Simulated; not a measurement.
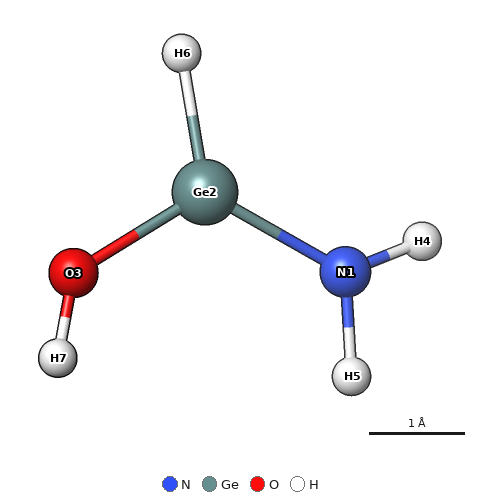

Fig. 1: The structure (ball-and-stick view, seen at a tilt; atoms are numbered from 1 in the order of the input). Sticks mark near contacts.

**What a change does: single-point calculation on GeNH$_{4}$O**

System: GeNH$_{4}$O, charge +1, SMILES [NH2][GeH+][OH].
Method of the first run: RHF-CCSD(T), frozen core/def2-TZVPP.

The geometry: displaced from a GFN2-xTB structure. Text and figures count atoms from 1; the logs count them from 0 in places.

Input file, the first run:
```yaml
crystal:
  periodic: [false, false, false]
  atoms:
    - {symbol: N, position_ang: [-1.176900, -0.240400, 0.198400]}
    - {symbol: Ge, position_ang: [0.506100, 0.061900, 0.471300]}
    - {symbol: O, position_ang: [1.521600, 0.517500, -0.813100]}
    - {symbol: H, position_ang: [-1.833600, -0.693500, 0.789400]}
    - {symbol: H, position_ang: [-1.616400, -0.290200, -0.810100]}
    - {symbol: H, position_ang: [1.238000, -0.050000, 1.761100]}
    - {symbol: H, position_ang: [1.371500, 0.668100, -1.714300]}
basis:
  gaussian: {orbitals: def2-TZVPP}
total_charge: 1
correlation: {method: ccsd_t}
output: {forces: true}
```

Hardware: 4 CPU threads, shared host.

Output (the first run):
```
Functional definition: HF
  exchange = exact_x
  correlation = 0
1021 factors; integrals over basis functions are off by at most 1.1e-3 eV
mean field evaluation 1: about -60042.0668 eV, gradient 7.1e1 eV
mean field evaluation 2: about -60042.1739 eV, gradient 7.1e1 eV
mean field evaluation 4: about -60050.9414 eV, gradient 4.1e0 eV
mean field evaluation 8: about -60051.0128 eV, gradient 4.9e-1 eV
mean field evaluation 16: about -60042.0654 eV, gradient 7.1e1 eV
mean field -60051.01340809 eV, -2206.8340387085 hartree, gradient 2.0e-6 eV, S^2 0.000000; 0 other end points of the search recorded, 0 dependent functions left out
11 core orbitals not correlated: weight in the atoms' cores, before any rotation towards them, 1.000 or more for the frozen orbitals, at most 0.000 for the correlated occupied ones
reference -60051.01340809 eV, -2206.8340387085 hartree; 14, 14 occupied and 141, 141 virtual orbitals, 1021 factors
too little memory for Intel AMX tiles; the run may be slower
second order -18.66085763 eV of doubles, -0.00000000 eV of singles
cycle   1  -18.33221275 eV  change    3.3e-1 eV  update   1.0e-1
cycle   2  -18.82909340 eV  change   -5.0e-1 eV  update   3.1e-2
cycle   3  -18.94361829 eV  change   -1.1e-1 eV  update   1.8e-2
cycle   4  -18.92796063 eV  change    1.6e-2 eV  update   5.6e-3
cycle   5  -18.92508007 eV  change    2.9e-3 eV  update   2.8e-3
cycle   6  -18.92642155 eV  change   -1.3e-3 eV  update   8.8e-4
cycle   7  -18.92595612 eV  change    4.7e-4 eV  update   2.6e-4
cycle   8  -18.92587552 eV  change    8.1e-5 eV  update   1.1e-4
cycle   9  -18.92590114 eV  change   -2.6e-5 eV  update   4.4e-5
cycle  10  -18.92588870 eV  change    1.2e-5 eV  update   1.9e-5
cycle  11  -18.92589287 eV  change   -4.2e-6 eV  update   7.2e-6
perturbative correction -0.70873178 eV, -0.0260454126 hartree
the calculation of the forces begins
Total energy: -60070.64803274 eV, -2207.5555978555 hartree
Atom 0 at    -1.176900    -0.240400     0.198400 Å, force    -1.312455    -0.108127    -3.644989 eV/Å
Atom 1 at     0.506100     0.061900     0.471300 Å, force     0.048812    -0.070434    -0.704305 eV/Å
Atom 2 at     1.521600     0.517500    -0.813100 Å, force     0.724965    -0.252292     2.387741 eV/Å
Atom 3 at    -1.833600    -0.693500     0.789400 Å, force    -0.237407    -0.259354     1.116906 eV/Å
Atom 4 at    -1.616400    -0.290200    -0.810100 Å, force     1.525440     0.412642     2.508728 eV/Å
Atom 5 at     1.238000    -0.050000     1.761100 Å, force     0.030622     0.029437     0.300772 eV/Å
Atom 6 at     1.371500     0.668100    -1.714300 Å, force    -0.779976     0.248128    -1.964853 eV/Å
Dipole moment:    -0.460737    -0.175191    -0.040070 e Å
```

For the second run the input was changed thus:
```diff
-correlation: {method: ccsd_t}
-output: {forces: true}
+hamiltonian: {xc: pbe0, dispersion: d4}
+output: {forces: true, orbitals: {seedname: orbitals}}
```

How does the second run compare with the first run?

The total energies belong to different models, so their difference says nothing on which is more stable or more accurate. The largest force goes from 3.876 to 3.915 eV/Å.

Output (the second run):
```
Functional definition: PBE0
  parameter a = 0.25
  parameter kappa = 0.804
  parameter beta = 0.06672455060314922
  exchange = (1 - a)*pbe_x(kappa = kappa, mu = beta*pi^2/3) + a*exact_x
  correlation = pbe_c(beta = beta)
943 factors; their error is unknown
mean field evaluation 1: about -60082.1945 eV, gradient 1.1e2 eV
mean field evaluation 2: about -60038.1119 eV, gradient 1.7e2 eV
mean field evaluation 4: about -60103.2319 eV, gradient 1.5e1 eV
mean field evaluation 8: about -60103.5970 eV, gradient 1.7e-1 eV
mean field evaluation 16: about -60103.8762 eV, gradient 2.4e-5 eV
mean field -60103.87618170 eV, -2208.7767098069 hartree, gradient 2.4e-5 eV, S^2 0.000000; 0 other end points of the search recorded, 0 dependent functions left out
the calculation of the forces begins
reference -60103.87620468 eV, -2208.7767106514 hartree; 25, 25 occupied and 141, 141 virtual orbitals, 943 factors
Total energy: -60103.94909156 eV, -2208.7793891948 hartree
Atom 0 at    -1.176900    -0.240400     0.198400 Å, force    -1.241351    -0.087952    -3.711561 eV/Å
Atom 1 at     0.506100     0.061900     0.471300 Å, force    -0.077237    -0.064432    -0.823836 eV/Å
Atom 2 at     1.521600     0.517500    -0.813100 Å, force     0.621151    -0.279583     2.395120 eV/Å
Atom 3 at    -1.833600    -0.693500     0.789400 Å, force    -0.214743    -0.253849     1.107161 eV/Å
Atom 4 at    -1.616400    -0.290200    -0.810100 Å, force     1.546036     0.413520     2.567107 eV/Å
Atom 5 at     1.238000    -0.050000     1.761100 Å, force     0.109669     0.021472     0.405416 eV/Å
Atom 6 at     1.371500     0.668100    -1.714300 Å, force    -0.743525     0.250823    -1.939407 eV/Å
Dipole moment:    -0.458463    -0.176486    -0.040833 e Å
```

The two runs side by side:

| quantity | the first run | the second run |
| --- | --- | --- |
| outcome | converged | converged |
| total energy (hartree) | −2207.555598 | −2208.779389 |
| largest force (eV/Å) | 3.876 | 3.915 |
| basis functions | 166 | 166 |
| HOMO (eV) | – | −14.46 |
| LUMO (eV) | – | −7.32 |
| wall time (shared host) | 2 min | 1.3 s |
